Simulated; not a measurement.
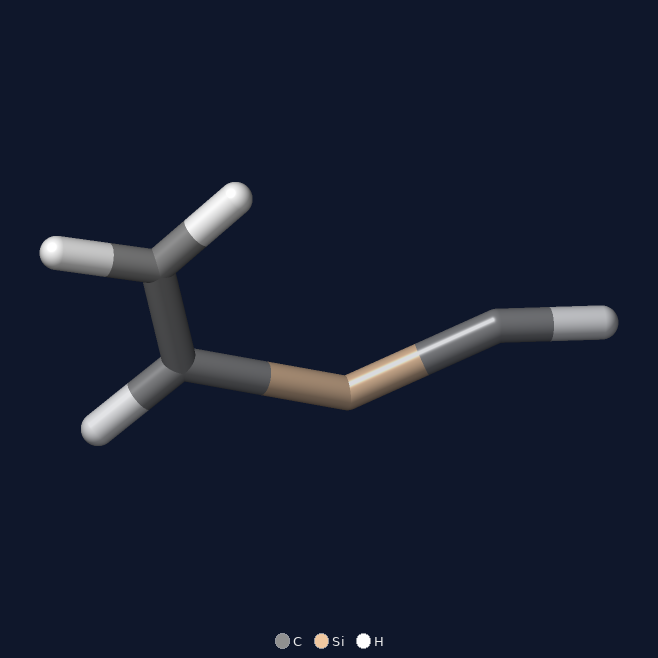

The geometry was computed by an optimisation with PBE0-D4/def2-TZVP. No frequency run is at hand to confirm it as a minimum. Properties computed with RKS PBE0-D4/def2-TZVPP.

Estimate the HOMO energy (Kohn–Sham orbital).

−6.32 eV.

Give the HOMO–LUMO gap at this level.

3.86 eV.

What is the dispersion correction?

−13.4 kJ/mol.

Run time: the PBE0-D4/def2-TZVPP run behind this (8 atoms in its input) took 2.2 s of wall time on 2 threads of Arm Neoverse V2. The host was shared with other jobs. The program was a development build.
